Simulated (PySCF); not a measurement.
# NMR shielding calculation of C₄H₁₂Ge

- system: C₄H₁₂Ge (tetramethylgermane), SMILES [CH3][Ge]([CH3])([CH3])[CH3]
- method: GIAO PBE0/pcSseg-1 NMR shielding, non-relativistic, gas phase (PySCF 2.14.0)

The geometry comes from this level: GFN2-xTB. Figures and captions count atoms from 1; the log counts them from 0 in places.

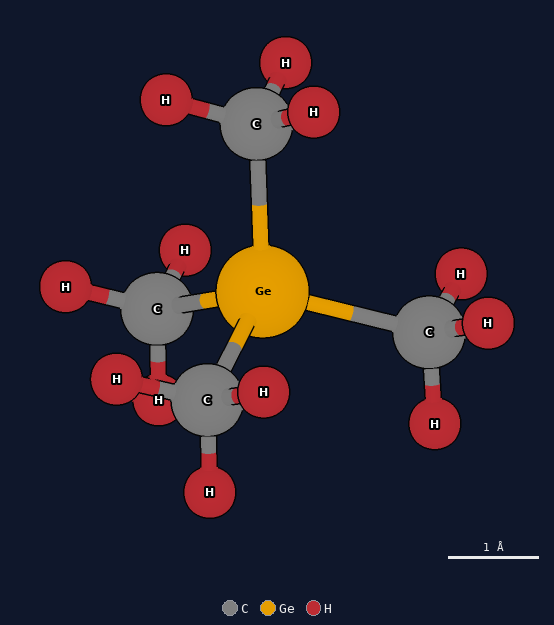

The structure (ball-and-stick view, seen at a tilt). Sticks mark near contacts. Bond lengths as drawn: C–Ge 1.99 Å and C–H 1.09 Å.

Input file
```
{"job": {"kind": "nmr", "xc": "PBE0", "basis": "pcSseg-1"}, "charge": 0, "multiplicity": 1}
C     -0.472545    -0.999334    -1.654053
Ge    -0.001413    -0.000896    -0.001443
C     -0.021557     1.950221    -0.378336
C     -1.321610    -0.411909     1.425800
C      1.813589    -0.537703     0.603765
H     -1.462241    -0.720982    -2.003807
H     -0.466470    -2.070186    -1.473759
H      0.236597    -0.787228    -2.448641
H      0.240017     2.516916     0.510297
H     -1.006170     2.271200    -0.705315
H      0.690923     2.199874    -1.158873
H     -2.323316    -0.125823     1.119660
H     -1.327916    -1.474153     1.651505
H     -1.082142     0.126793     2.337803
H      1.850668    -1.601541     0.818389
H      2.554970    -0.320949    -0.159590
H      2.091618    -0.002271     1.506687
```

The first line tells a small driver script what to run in PySCF; the rest is the geometry in Å.

Launch command:
```bash
OMP_NUM_THREADS=1 python <driver script> task.json out
```

Output
```
coarse grid: 57800 points
cycle   1  E = -2235.8585438943  dE = -7.014e-01  |g| = 9.961e-01  |ddm| = 3.511e+00
cycle   2  E = -2235.8201829722  dE =  3.836e-02  |g| = 1.054e+00  |ddm| = 1.093e+00
cycle   3  E = -2235.9733119709  dE = -1.531e-01  |g| = 6.939e-02  |ddm| = 6.492e-01
cycle   4  E = -2235.9738438348  dE = -5.319e-04  |g| = 2.196e-02  |ddm| = 6.246e-02
cycle   5  E = -2235.9739497195  dE = -1.059e-04  |g| = 2.153e-03  |ddm| = 2.047e-02
cycle   6  E = -2235.9739507602  dE = -1.041e-06  |g| = 6.943e-04  |ddm| = 2.840e-03
final grid: 122336 points
cycle   7  E = -2235.9739456574  dE = -5.784e-08  |g| = 7.065e-04  |ddm| = 2.351e-03
cycle   8  E = -2235.9739456405  dE =  1.688e-08  |g| = 8.946e-04  |ddm| = 1.594e-03
cycle   9  E = -2235.9739457829  dE = -1.424e-07  |g| = 1.013e-04  |ddm| = 7.297e-04
cycle  10  E = -2235.9739457845  dE = -1.590e-09  |g| = 1.481e-06  |ddm| = 8.829e-05
cycle  11  E = -2235.9739457845  dE = -1.364e-12  |g| = 1.362e-06  |ddm| = 4.448e-06
```

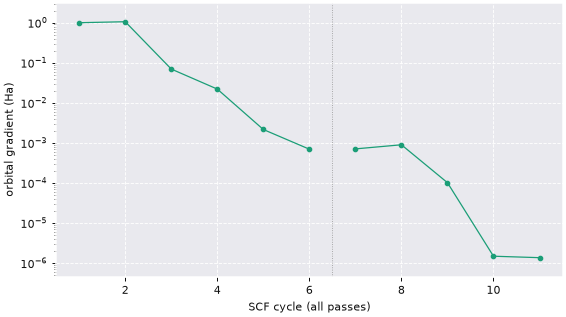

Convergence of the self-consistent field: orbital gradient against the SCF cycle. The dotted line marks the change from a coarse to the final integration grid. The first 6 cycles use a coarse grid, the final grid takes over at cycle 7, and the field converges after 11 cycles in all.

```
converged SCF energy = -2235.9739457845

GIAO shielding tensors (ppm)
atom      isotropic    diamagn.    paramagn.     s11        s22        s33       span
  0 C      186.877     251.573     -64.696    182.883    182.994    194.755     11.872
  1 Ge    1330.957    2756.871   -1425.914   1330.155   1331.088   1331.628      1.473
  2 C      186.849     251.588     -64.740    182.881    182.922    194.743     11.862
  3 C      186.870     251.594     -64.723    182.900    182.983    194.729     11.829
  4 C      186.846     251.599     -64.753    182.882    182.942    194.714     11.833
  5 H       31.558      31.096       0.462     26.499     28.613     39.562     13.063
  6 H       31.557      31.093       0.464     26.496     28.606     39.568     13.073
  7 H       31.561      31.104       0.457     26.508     28.617     39.558     13.051
  8 H       31.565      31.117       0.448     26.508     28.623     39.562     13.054
  9 H       31.558      31.103       0.455     26.506     28.605     39.562     13.056
 10 H       31.563      31.111       0.451     26.508     28.616     39.564     13.057
 11 H       31.562      31.106       0.456     26.505     28.612     39.570     13.064
 12 H       31.556      31.097       0.459     26.496     28.606     39.565     13.069
 13 H       31.561      31.113       0.448     26.507     28.626     39.552     13.044
 14 H       31.559      31.108       0.452     26.508     28.609     39.562     13.054
 15 H       31.558      31.106       0.452     26.501     28.611     39.562     13.061
 16 H       31.564      31.118       0.446     26.509     28.627     39.558     13.049
```

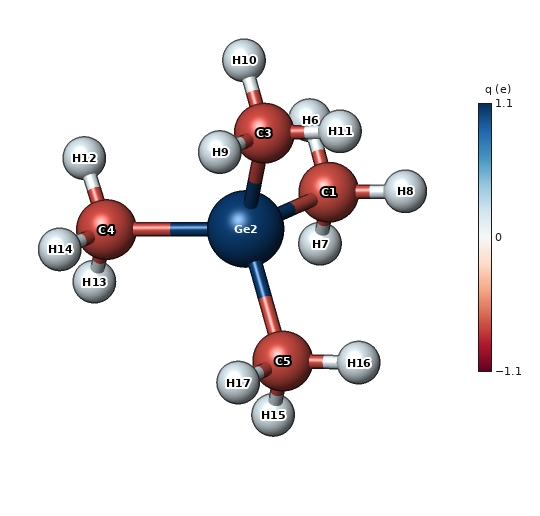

ESP-fitted charges, as the colour of each atom (ball-and-stick view, seen at a tilt; atoms are numbered from 1 in the order of the input). By element: C −0.73 to −0.71, Ge +1.04 and H +0.15 to +0.16 e.

Results in brief

```json
{"quantity": "outcome", "value": "converged"}
{"quantity": "total energy", "value": "−2235.973946 hartree"}
{"quantity": "HOMO", "value": "−8.14 eV"}
{"quantity": "LUMO", "value": "1.12 eV"}
{"quantity": "dipole moment", "value": "0.00 D"}
{"quantity": "isotropic shielding, C", "value": "186.8 ppm"}
{"quantity": "isotropic shielding, Ge", "value": "1331.0 ppm"}
{"quantity": "isotropic shielding, H", "value": "31.6 ppm"}
{"quantity": "hardware", "value": "1 CPU thread, shared host"}
{"quantity": "wall time", "value": "21 s"}
{"quantity": "peak memory", "value": "0.77 GiB"}
```

Remarks

Spin–orbit coupling is left out, which matters for the heavy atoms.

Hardware: one thread of Arm Neoverse V1. The machine was shared with other jobs.
